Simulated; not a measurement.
# Single-point calculation, with input and output: AlP

The run: single-point calculation of AlP (F-43m, 2 atoms in the cell). Method and program: DFT, PBE, plane waves, PAW, no spin polarisation.

The structure was built on a prototype by a generator. The geometry comes from this level: r2SCAN (a point of a series of volumes). It belongs to a series of runs on one base structure; here: volume +4%. Figures and captions count atoms from 1; the log counts them from 0 in places.

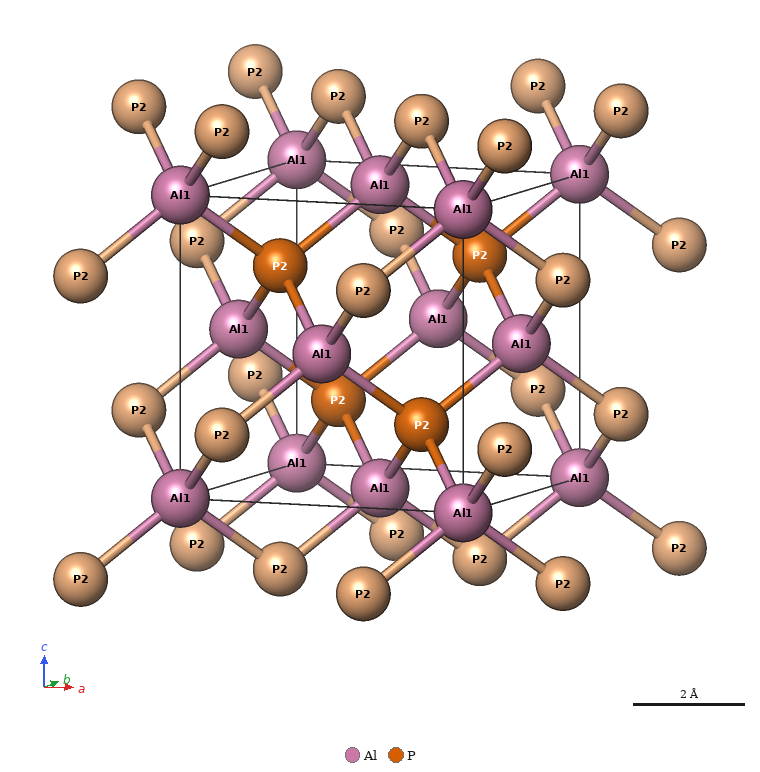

Figure 1. The input geometry (ball-and-stick view of the cell 4 times as large as that of the calculation, set on its symmetry axes, seen slightly off an axis; neighbours outside the cell are drawn fainter; atoms are numbered from 1 in the order of the input).

## Input
```yaml
crystal:
  lattice:
    - [0.0, 2.7753042014, 2.7753042014]
    - [2.7753042014, 0.0, 2.7753042014]
    - [2.7753042014, 2.7753042014, 0.0]
  atoms:
    - { symbol: Al, position: [0.0, 0.0, 0.0] }
    - { symbol: P, position: [0.25, 0.25, 0.25] }
kpoints:
  mp_grid: { grid: [4, 4, 4] }
hamiltonian:
  xc: pbe
scf:
  occupations: { method: fermi_dirac, width: 0.02 }
  n_extra_bands: 4
output:
  forces: true
  stress: true
  eigenvalues: true
basis:
  ecutwfc: 260
```

Launch command:
```bash
dft run input.yaml --threads 2 --pin off --max-ram 2764MiB --backend cpu --events-out ev --progress --plain --runs-dir out
```

## Output
```
Warning: basis.ecutwfc = 260 eV is below the records' recommended 420 eV, and the density's cutoff is lower with it unless basis.ecutrho_ratio is high enough to keep the records' density cutoff: compare with a run at a higher cutoff
scf.n_extra_bands = 4 over 4 filled bands (N_el = 8.0): the run solves 8 bands
Engine: dft, aarch64-unknown-linux-gnu
Pseudopotentials: kind: paw
Pseudopotential: Al, paw, valence charge 3, recommended cutoff 420 eV (normal), Al.paw
Pseudopotential: P, paw, valence charge 5, recommended cutoff 420 eV (normal), P.paw
Functional definition: PBE
  parameter kappa = 0.804
  parameter beta = 0.06672455060314922
  exchange = pbe_x(kappa = kappa, mu = beta*pi^2/3)
  correlation = pbe_c(beta = beta)
Crystal: 2 atoms, lattice volume = 42.753 Å³
Basis set: ecut = 260 eV, 411 PW (Γ), exchange–correlation on 48×48×48 points (8 copies of the dense FFT grid, shifted against one another)
Bands: 8, of which v1, the nominal top of the filled ones, is band 4 counted from 1 (3 counted from 0)
Symmetry: 24 space group operations
Space group: F-43m (ITA 216), of the structure as read, at distance tolerance 3.5e-5 Å
k-points: 8 of 64 (time reversal used)
Non-local potential: Al, projectors of the file, l = 0: 2, l = 1: 2, l = 2: 1
Non-local potential: P, projectors of the file, l = 0: 2, l = 1: 2, l = 2: 2
PAW form: soft (Blöchl's): semilocal exchange-correlation on the pseudo side does not see the compensation charge
PAW one-centre angular grid: Al, 110 points (default); XC on 64 Gauss nodes
PAW one-centre angular grid: P, 110 points (default); XC on 64 Gauss nodes
Initial density: superposition of atomic densities (neutral atoms: chi_scale 0, normalization atom), corrected by the library's trained network
Initial wavefunctions: pseudopotential atomic-orbital guess
Functional: x = pbe(κ = 0.804, μ = 0.2195149727645171), c = pbe(β = 0.06672455060314922)
SCF iter   1: F=—  HF=-1294.148429 eV  |F-HF|=—  |Δ(HF+E_count)|=         —  Δρ=2.61e-3  dr2=6.98e-4  ethr=1.77e-3  ⟨swp⟩=6.2  Hψ=614  notcnv=0
preconditioner: auto → none  [insulator: Δε(μ)=1.677 eV  Ē_g=9.690 eV  σ=0.020 eV  W_gap=1.00  n_scr=8 (ndim 8)  ℏωp=16.1 eV  f_vac=0.000  D(μ)=0.00/eV (n_scr^D=0)  ε∞_Penn≈3.7]
SCF iter   2: F=—  HF=-1294.149957 eV  |F-HF|=—  |Δ(HF+E_count)|=   1.53e-3  Δρ=1.33e-3  dr2=1.31e-4  ethr=8.72e-6  ⟨swp⟩=2.4  Hψ=188  notcnv=0
SCF iter   3: F=—  HF=-1294.150478 eV  |F-HF|=—  |Δ(HF+E_count)|=   5.21e-4  Δρ=3.51e-4  dr2=1.61e-5  ethr=1.63e-6  ⟨swp⟩=2.4  Hψ=100  notcnv=0
SCF iter   4: F=—  HF=-1294.150664 eV  |F-HF|=—  |Δ(HF+E_count)|=   1.86e-4  Δρ=2.40e-5  dr2=8.24e-8  ethr=1.25e-9  ⟨swp⟩=5.5  Hψ=435  notcnv=0
iter 5 did not close the SCF: its close was put off for the readings that it lacked (scf_convergence_deferred on its scf_iter line)
SCF iter   5: F=-1294.150664 eV  HF=-1294.150664 eV  |F-HF|=1.42e-8  |Δ(HF+E_count)|=   2.06e-7  Δρ=6.46e-6  dr2=6.93e-9  ethr=1.03e-9  ⟨swp⟩=2.6  Hψ=100  notcnv=0
SCF iter   6: F=-1294.150664 eV  HF=-1294.150664 eV  |F-HF|=2.05e-12  |Δ(HF+E_count)|=   1.50e-8  Δρ=2.46e-7  dr2=2.54e-11  ethr=8.66e-11  ⟨swp⟩=1.6  Hψ=196  notcnv=0
SCF 1 converged in 6 iterations: F = -1294.150664 eV  dr2 = 2.54e-11
  greatest PAW one-centre occupation: 0.791 electrons in one spin orbital (limit 2), on the P atom at site 1 (counted from 0), in its partial waves of l = 0
SCF converged after 6 iterations
Free energy (F): -1294.150664 eV
Harris-Foulkes:  -1294.150664 eV  (|F-HF|=2.05e-12)
Internal energy: -1294.150664 eV  (E = F + TS)
E sigma→0 (E₀):  -1294.150664 eV
Fermi energy:    5.461936 eV
--- Per-component energies (eV) ---
  E_band       = 2.561223
  E_kinetic    = 92.502957
  E_local      = -85.924513  (includes V_loc(G=0)·N_el)
  E_nonlocal   = 44.375356
  E_hartree    = 26.151536
  E_xc         = -101.024665
  E_vxc        = -89.401787  (∫ρ·V_xc dr)
  E_paw        = -1036.822599  (= ΣΔE_a)
  E_vpaw       = -11.293881  (= ΣTr[D̂ρ^β])
  E_aug_tail   = 0.000003  (compensation charges beyond the density's cutoff)
  E_ewald      = -233.408739
  E_smearing   = -0.000000  (= −TS)
  E_closure    = 0.000000  (closes the sum)
  Σ components = -1294.150664   (vs F -1294.150664, Δ=0.00e0)
--- Forces (eV/Å), atoms counted from 1 ---
  atom   1  Al     0.00000000     0.00000000     0.00000000
  atom   2  P     -0.00000000     0.00000000     0.00000000
  max |Σ_I F_I| component: 7.40e-17 eV/Å
--- Stress (GPa, compression-positive) ---
       -1.365395       0.000000      -0.000000
        0.000000      -1.365395       0.000000
        0.000000       0.000000      -1.365395
  P = ⅓ Tr σ = -1.3654 GPa (-13.654 kbar)
--- Band table (eV; the first three rows and the last of 8) ---
  k-point 0: bands = ["-6.5813", "4.6262", "4.6262", "4.6262", "7.5664", "9.1457", "9.1457", "9.1457"]
  k-point 1: bands = ["-5.9499", "1.5462", "4.2077", "4.2077", "7.7703", "9.7222", "9.7222", "11.2683"]
  k-point 2: bands = ["-4.9975", "-0.7016", "3.8984", "3.8984", "7.2626", "9.4316", "9.4316", "12.7454"]
  k-point 7: bands = ["-4.3321", "-0.1946", "1.6373", "1.9757", "8.9260", "10.3040", "10.7481", "10.8537"]
```

## Key numbers

```json
{"quantity": "outcome", "value": "converged"}
{"quantity": "space group (tolerance 0.01 Å)", "value": "F-43m (216)"}
{"quantity": "electrons treated", "value": "8"}
{"quantity": "free energy", "value": "−1294.1507 eV"}
{"quantity": "Fermi energy", "value": "5.462 eV"}
{"quantity": "gap on the k-point mesh", "value": "1.67 eV"}
{"quantity": "pressure", "value": "−1.37 GPa"}
{"quantity": "largest force (length of the vector)", "value": "under 0.001 eV/Å"}
{"quantity": "hardware", "value": "2 threads of Arm Neoverse V1, 24 GiB of memory available, shared host"}
{"quantity": "peak memory", "value": "0.24 GiB"}
```

## Remarks

The program warns: the cutoff is below the recommended one.

The PBE single point behind this (2 atoms in its input) needed 0.32 s on 2 threads of Arm Neoverse V1. The machine was shared, and the program was a development build.
